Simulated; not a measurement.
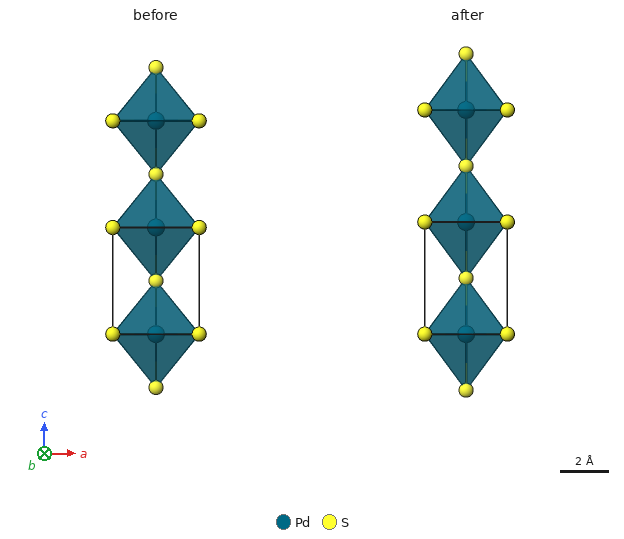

The structure of crystalline PdS2 (a generated structure, set up in P4/mmm) (coarse preliminary run) before (left) and after (right) a relaxation, at one scale.

Style: polyhedral. Shown: the cell of the calculation, repeated 1 × 1 × 2 with one cell outlined, along the b axis.

All numbers below come from DFT PBE, scalar-relativistic, plane waves, PAW.

Input file:
```yaml
crystal:
  lattice:
    - [3.64084306, 0.0, 0.0]
    - [0.0, 3.64084306, 0.0]
    - [0.0, 0.0, 4.49263389]
  atoms:
    - { symbol: Pd, position: [0.5, 0.5, 0.0] }
    - { symbol: S, position: [0.0, 0.0, 0.0] }
    - { symbol: S, position: [0.5, 0.5, 0.5] }
basis:
  ecutwfc: 420
kpoints:
  mp_grid: { grid: [6, 6, 4] }
hamiltonian:
  xc: pbe
scf:
  occupations: { method: gaussian, width: 0.1 }
  lower_state_search: "off"
output:
  forces: true
  stress: true
  eigenvalues: true
relax:
  adjacent_minimum: "off"
  f_tol: 0.04
  max_steps: 70
  cell: { stress_tol: 0.4 }
```

Run as
```bash
dft run input.yaml --threads 1 --pin off --max-ram 2560MiB --backend cpu --events-out ev --progress --plain --runs-dir out
```

Describe what moved and what it gained.

Answer. The atoms keep their places relative to the cell (all moves are under 0.005 Å). The drawn cell changes as follows: a = b 3.641 → 3.480 Å (−4.4 %), c 4.493 → 4.722 Å (+5.1 %); the volume changes by −4.0 %. Among the contacts that change: Pd1–S3 2.246 → 2.361 Å, Pd1–S2 2.574 → 2.461 Å. The space group stays P4/mmm (No. 123). The energy falls by 0.103 eV per cell of the calculation in 3 accepted moves (4 points after the start). All forces vanish by symmetry, so only the cell relaxes. Pressure: −0.73 GPa at the start and 0.18 GPa at the end. At 1 point the geometry stayed and the basis and grid were re-selected for the new cell (energy shift of 0.4 meV per cell of the calculation at most each time).

Time and hardware: the PBE cell relaxation behind this (3 atoms in its input) needed 8.3 s of wall time on one thread of Arm Neoverse V2, with a peak memory of 0.33 GiB. The host was shared, so the time is rough. The program was a development build.
